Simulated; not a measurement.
## Geometry relaxation, with input and output: InCl2O (charge +1)

- system: InCl2O, charge +1
- method: HF/STO-3G, UHF

The geometry was optimised with HF/STO-3G. Figures and captions count atoms from 1; the log counts them from 0 in places.

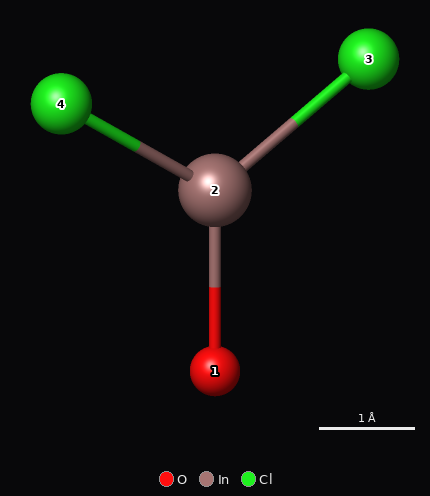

Figure 1. The input geometry (ball-and-stick view, seen at a tilt; atoms are numbered from 1 in the order of the input). Sticks mark near contacts.

The input
```yaml
crystal:
  periodic: [false, false, false]
  atoms:
    - symbol: O
      position_ang: [0.605929, 1.013424, 1.666635]
    - symbol: In
      position_ang: [0.042643, 0.034901, 0.076132]
    - symbol: Cl
      position_ang: [0.703254, -2.102966, -0.282889]
    - symbol: Cl
      position_ang: [-1.296326, 0.994341, -1.480278]
basis:
  gaussian:
    orbitals: STO-3G
relax: {}
total_charge: 1
hamiltonian:
  xc: hf
magnetization:
  spin_polarized: true
  initial_magnetization: 0
```

Machine: 1 thread of AMD EPYC (Zen 5), 16 GiB of memory available, shared host.

Command:
```bash
dft run job.yaml --threads 1 --pin off --max-ram 3480MiB --events-out events.jsonl --progress --plain --runs-dir runs
```

The program's output
```
The last accepted step is kept in runs//last_step.txt (removed where the run ends without a failure and the disk answers)
Functional definition: HF
  name "HF"
  exchange = exact_x
  correlation = 0
672 factors; integrals over basis functions are off by at most 1.4e-5 eV
mean field evaluation 1: about -181378.8476 eV, gradient 1.6e1 eV
mean field evaluation 2: about -181378.8731 eV, gradient 1.6e1 eV
mean field evaluation 4: about -181382.2891 eV, gradient 1.5e0 eV
mean field evaluation 8: about -181382.3491 eV, gradient 1.2e-2 eV
mean field evaluation 16: about -181384.6187 eV, gradient 8.1e-1 eV
mean field evaluation 32: about -181384.1957 eV, gradient 2.9e0 eV
mean field evaluation 64: about -181384.6363 eV, gradient 3.5e-3 eV
mean field evaluation 96: about -181384.4816 eV, gradient 7.3e-1 eV
mean field evaluation 128: about -181383.8546 eV, gradient 3.4e-1 eV
mean field evaluation 160: about -181380.3468 eV, gradient 1.4e1 eV
mean field evaluation 192: about -181374.7448 eV, gradient 8.0e0 eV
mean field -181384.63797968 eV, -6665.7624988297 hartree, gradient 1.9e-9 eV, S^2 1.000232; 7 other end points of the search recorded, 0 dependent functions left out
the calculation of the forces begins
reference -181384.63797968 eV, -6665.7624988297 hartree; 45, 45 occupied and 5, 5 virtual orbitals, 672 factors
relax step   1: F+E_penalty+E_count = -181384.63797968 eV  Δ(F+E_penalty+E_count) = +0.000e0 eV  max|allowed force component| = 4.553e0 eV/Å  Δτ_max = 0.0000 Å  (396 SCF iters, accepted)
these checks for a lower state are left out or cut short: starts, cluster_reference, orbital_swaps, neighbouring_geometries, increment
672 factors; integrals over basis functions are off by at most 1.1e-5 eV
mean field -181385.38413210 eV, -6665.7899194256 hartree, gradient 7.2e-6 eV, S^2 0.999932; 0 other end points of the search recorded, 0 dependent functions left out
the calculation of the forces begins
reference -181385.38413210 eV, -6665.7899194256 hartree; 45, 45 occupied and 5, 5 virtual orbitals, 672 factors
relax step   2: F+E_penalty+E_count = -181385.38413210 eV  Δ(F+E_penalty+E_count) = -7.462e-1 eV  max|allowed force component| = 2.131e0 eV/Å  Δτ_max = 0.1997 Å  (55 SCF iters, accepted)
these checks for a lower state are left out or cut short: starts, cluster_reference, orbital_swaps, neighbouring_geometries, increment
672 factors; integrals over basis functions are off by at most 1.2e-5 eV
mean field -181385.66791605 eV, -6665.8003482934 hartree, gradient 3.2e-6 eV, S^2 0.999909; 0 other end points of the search recorded, 0 dependent functions left out
the calculation of the forces begins
reference -181385.66791605 eV, -6665.8003482934 hartree; 45, 45 occupied and 5, 5 virtual orbitals, 672 factors
relax step   3: F+E_penalty+E_count = -181385.66791605 eV  Δ(F+E_penalty+E_count) = -2.838e-1 eV  max|allowed force component| = 2.072e-1 eV/Å  Δτ_max = 0.1948 Å  (56 SCF iters, accepted)
these checks for a lower state are left out or cut short: starts, cluster_reference, orbital_swaps, neighbouring_geometries, increment
672 factors; integrals over basis functions are off by at most 1.4e-5 eV
mean field evaluation 224: about -181385.6531 eV, gradient 2.0e-4 eV
mean field -181385.69058140 eV, -6665.8011812295 hartree, gradient 8.6e-6 eV, S^2 0.999865; 0 other end points of the search recorded, 0 dependent functions left out
the calculation of the forces begins
reference -181385.69058140 eV, -6665.8011812295 hartree; 45, 45 occupied and 5, 5 virtual orbitals, 672 factors
relax step   4: F+E_penalty+E_count = -181385.69058140 eV  Δ(F+E_penalty+E_count) = -2.267e-2 eV  max|allowed force component| = 7.584e-2 eV/Å  Δτ_max = 0.1020 Å  (55 SCF iters, accepted)
these checks for a lower state are left out or cut short: starts, cluster_reference, orbital_swaps, neighbouring_geometries, increment
672 factors; integrals over basis functions are off by at most 1.4e-5 eV
mean field -181385.69132422 eV, -6665.8012085278 hartree, gradient 7.1e-6 eV, S^2 0.999873; 0 other end points of the search recorded, 0 dependent functions left out
the calculation of the forces begins
reference -181385.69132422 eV, -6665.8012085278 hartree; 45, 45 occupied and 5, 5 virtual orbitals, 672 factors
relax step   5: F+E_penalty+E_count = -181385.69132422 eV  Δ(F+E_penalty+E_count) = -7.428e-4 eV  max|allowed force component| = 3.893e-3 eV/Å  Δτ_max = 0.0100 Å  (53 SCF iters, accepted)
672 factors; integrals over basis functions are off by at most 1.4e-5 eV
mean field evaluation 256: about -181380.9455 eV, gradient 1.3e1 eV
mean field evaluation 288: about -181385.6910 eV, gradient 5.3e-4 eV
mean field evaluation 320: about -181385.0576 eV, gradient 8.6e-1 eV
mean field evaluation 352: about -181383.0651 eV, gradient 4.9e-1 eV
```

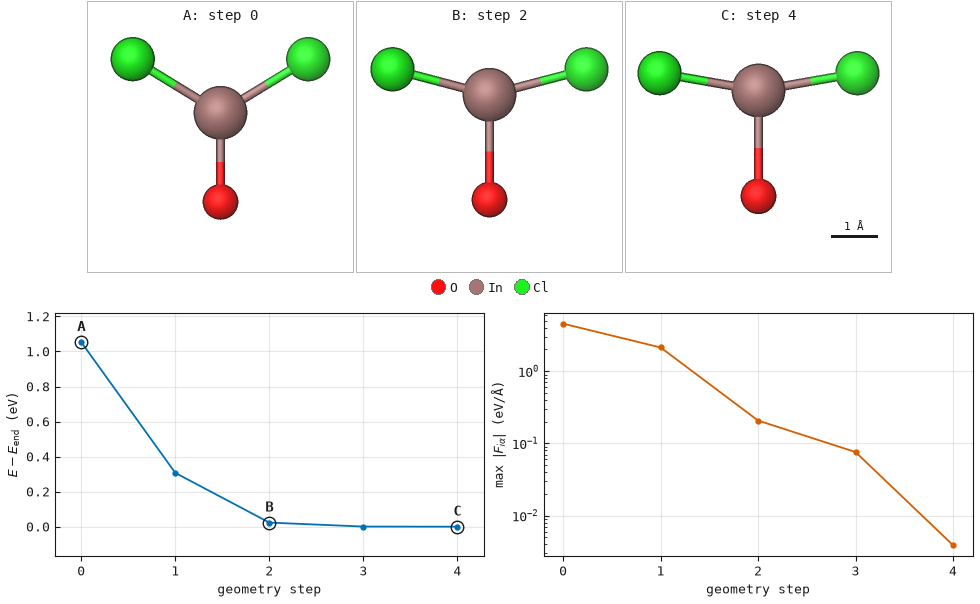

Figure 2. Frames of the relaxation (ball-and-stick view, seen on its broad side) above the curves, on which the letters mark them (the first geometry is step 0 here and step 1 in the log).

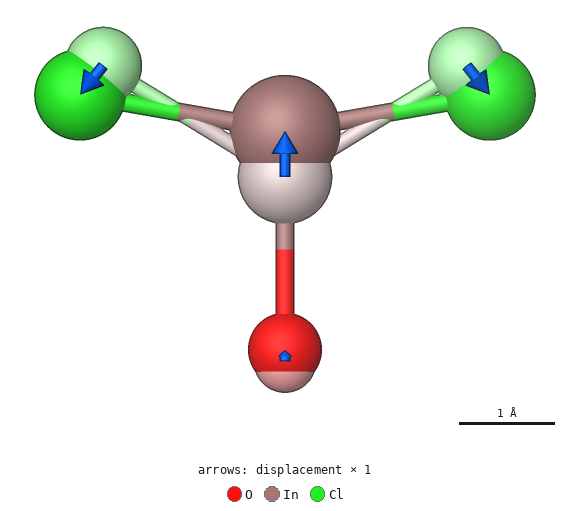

Figure 3. Start (faint) and end (solid) with the displacements as blue arrows, at true length (ball-and-stick view, seen on its broad side). The two geometries are laid on each other by the best rigid fit. In2 moves most after the best rigid fit: 0.49 Å. By element the largest moves are In 0.49 Å, Cl 0.39 Å, O 0.12 Å. Among the contacts that change: O1–In2 1.951 → 2.315 Å, In2–Cl3 2.266 → 2.216 Å. Among the angles that change: Cl3–In2–Cl4 117.6° → 160.3°, O1–In2–Cl3 121.2° → 99.8°. After 4 geometry steps the energy has fallen by 1.053 eV. The largest force component goes from 4.6 to 0.0039 eV/Å. (Atoms are counted from 1 in the order of the input.)

```
mean field -181385.69132422 eV, -6665.8012085278 hartree, gradient 7.7e-6 eV, S^2 0.999873; 6 other end points of the search recorded, 0 dependent functions left out
the calculation of the forces begins
reference -181385.69132422 eV, -6665.8012085278 hartree; 45, 45 occupied and 5, 5 virtual orbitals, 672 factors
Total energy: -181385.69132422 eV, -6665.8012085278 hartree
Atom 0 at     0.570096     0.951176     1.565457 Å, force    -0.001379    -0.002395    -0.003893 eV/Å
Atom 1 at    -0.098574    -0.210417    -0.322612 Å, force     0.000755     0.001312     0.002132 eV/Å
Atom 2 at     0.918511    -2.145489     0.042962 Å, force    -0.000288     0.001470     0.000521 eV/Å
Atom 3 at    -1.334534     1.344430    -1.306207 Å, force     0.000911    -0.000387     0.001239 eV/Å
Dipole moment:     0.189590     0.329350     0.535330 e Å
```

Trajectory as extended XYZ (Å, eV, eV/Å), 5 frames, from step=1 to step=5
```
4
Properties=species:S:1:pos:R:3:forces:R:3 step=1 energy=-181384.63798
O     0.6059    1.0134    1.6666    1.1863   2.0608   3.3496
In    0.0426    0.0349    0.0761   -1.6126  -2.8014  -4.5534
Cl    0.7033   -2.1030   -0.2829    0.0660   0.5983   0.5137
Cl   -1.2963    0.9943   -1.4803    0.3604   0.1423   0.6900
4
Properties=species:S:1:pos:R:3:forces:R:3 step=2 energy=-181385.38413
O     0.5962    0.9964    1.6390    0.4826   0.8383   1.3626
In   -0.0150   -0.0653   -0.0867   -0.7548  -1.3112  -2.1313
Cl    0.8100   -2.1575   -0.1439   -0.0737   0.5615   0.2587
Cl   -1.3356    1.1661   -1.4288    0.3460  -0.0886   0.5100
4
Properties=species:S:1:pos:R:3:forces:R:3 step=3 energy=-181385.66792
O     0.5914    0.9882    1.6256    0.0133   0.0232   0.0377
In   -0.0713   -0.1630   -0.2456   -0.0734  -0.1275  -0.2072
Cl    0.8719   -2.1531   -0.0390    0.0770  -0.0206   0.1129
Cl   -1.3365    1.2677   -1.3614   -0.0170   0.1249   0.0566
4
Properties=species:S:1:pos:R:3:forces:R:3 step=4 energy=-181385.69058
O     0.5672    0.9462    1.5573    0.0188   0.0327   0.0532
In   -0.0988   -0.2108   -0.3232   -0.0242  -0.0420  -0.0683
Cl    0.9231   -2.1475    0.0491   -0.0433   0.0758  -0.0199
Cl   -1.3360    1.3518   -1.3037    0.0486  -0.0665   0.0351
4
Properties=species:S:1:pos:R:3:forces:R:3 step=5 energy=-181385.69132
O     0.5701    0.9512    1.5655   -0.0014  -0.0024  -0.0039
In   -0.0986   -0.2104   -0.3226    0.0008   0.0013   0.0021
Cl    0.9185   -2.1455    0.0430   -0.0003   0.0015   0.0005
Cl   -1.3345    1.3444   -1.3062    0.0009  -0.0004   0.0012
```

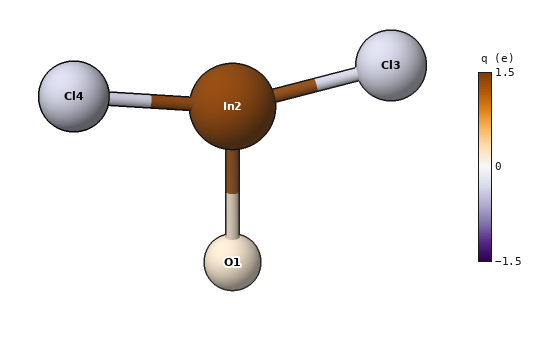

Figure 4. Mulliken charges, as the colour of each atom (ball-and-stick view, seen at a tilt; atoms are numbered from 1 in the order of the input; Mulliken charges depend strongly on the basis). By element: O +0.20, In +1.40 and Cl −0.30 e.

Results in brief

| quantity | value |
| --- | --- |
| outcome | converged |
| total energy | −6665.801209 hartree |
| basis functions | 50 |
| largest force | 0.005 eV/Å |
| ⟨S²⟩ | 1.000 |
| SCF solution under orbital rotations | stable |
| wall time | 12 s |
| peak memory | 0.31 GiB |

Remarks

⟨S²⟩ is 1.00 against 0.00 for a pure state: the solution is spin-contaminated.
